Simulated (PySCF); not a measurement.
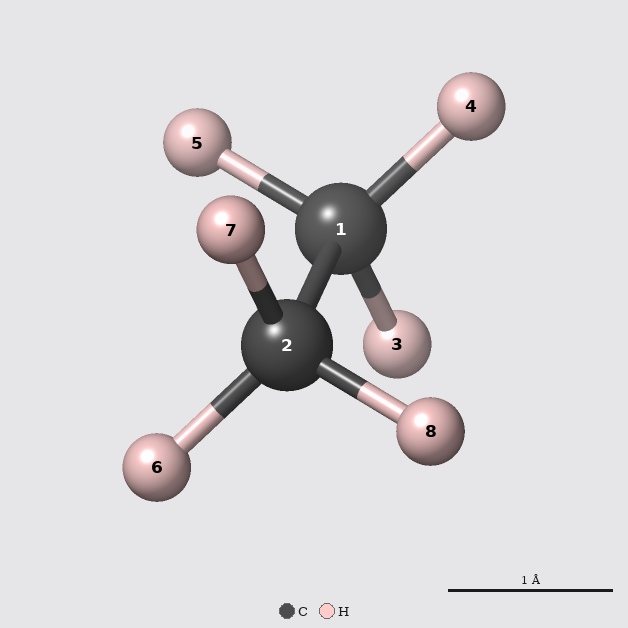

Numbered structure. The geometry was computed by an optimisation with PBE0-D3(BJ)/def2-SVP. No frequency run is at hand to confirm it as a minimum.

Estimate the angles C2–C1–H3, H3–C1–H4.

```csv
angle,degrees
C2–C1–H3,111.6
H3–C1–H4,107.3
```

Timing: the PBE0-D3(BJ)/def2-SVP geometry optimisation behind this (8 atoms in its input) took 3.9 s (wall time) on one thread of Arm Neoverse N1, with a peak memory of 0.27 GiB. The host was shared with other jobs, which can slow a run.
